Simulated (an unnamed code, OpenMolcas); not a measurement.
# A ladder of methods for C3H3BN2 (SMILES CB(C#N)C#N)

C3H3BN2 has 9 atoms, charge 0, and is taken as a singlet. SMILES: `CB(C#N)C#N`. The shape is that of a PBE0-D4/def2-TZVP optimisation.

Each level gives the HOMO–LUMO gap (eV). The values are calculated.

| level | kind | program | value (eV) |
| --- | --- | --- | --- |
| SVWN5/def2-SVP | LDA | OpenMolcas | 4.04 |
| PBE/def2-SVP | GGA | OpenMolcas | 4.14 |
| revPBE/def2-SVP | GGA | unnamed code | 4.17 |
| r2SCAN/def2-SVP | meta-GGA | OpenMolcas | 4.67 |
| M06-2X/def2-SVP | hybrid meta-GGA | OpenMolcas | 8.78 |
| PBE0/def2-SVP | global hybrid | unnamed code | 6.48 |
| CAM-B3LYP/def2-SVP | range-separated hybrid | unnamed code | 9.05 |
| B2PLYP/def2-SVP | double hybrid | unnamed code | 9.11 |

The values span 4.04 to 9.11 eV. Orbital gaps aren't excitation energies, and those of double hybrids come from the SCF part alone; they tend to grow with the share of exact exchange.

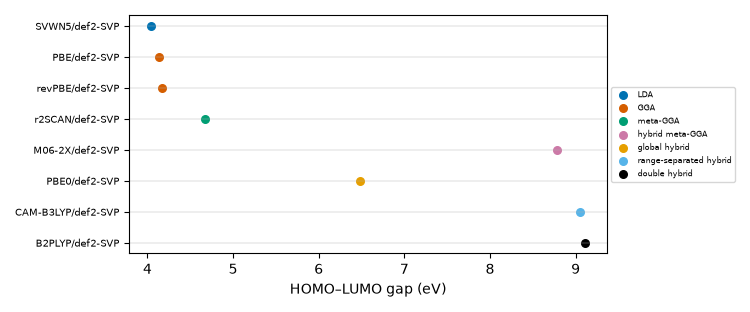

The values of the table, level by level.

Wall time of the runs with 9 atoms in the input: unnamed code (4 runs), 3 to 5.7 s each on one thread of AMD EPYC 9R45 (Zen 5). The hosts were shared with other jobs. The unnamed code was a development build.
